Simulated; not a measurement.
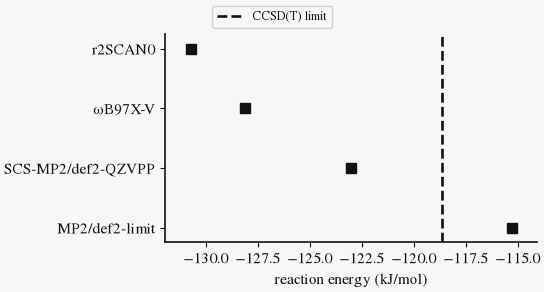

Electronic reaction energy of CH₅BBrN (CB(N)Br) + HF (F) → BNH₂BrF (NB(F)Br) + CH₄ (C) (SMILES in brackets) at several levels (functionals in def2-TZVPP unless a basis is named), isolated molecules at PBE0-D4 triple-zeta geometries, minima by their frequencies, no zero-point or thermal terms. The line is frozen-core CCSD(T) at the basis limit (MP2 extrapolated from triple and quadruple zeta, plus CCSD(T) less MP2 in a smaller set). No dispersion term is added to r2SCAN0. The distance of SCS-MP2/def2-QZVPP to the limit includes basis error. The limit lies 4.7 kJ/mol from CCSD(T)/def2-TZVPP, so the line itself is uncertain by a part of that.

> Which level comes closest to the line (CCSD(T) limit), and which misses most?

Closest MP2/def2-limit (−115.3 kJ/mol), against −118.6 kJ/mol; farthest r2SCAN0 (−130.7 kJ/mol).

> What range do the values span, the line included?

From −130.7 kJ/mol (r2SCAN0) to −115.3 kJ/mol (MP2/def2-limit).

Note: no scalar relativity up to krypton; outer-core shells are correlated without core-valence functions, which makes the correlated values less sure.
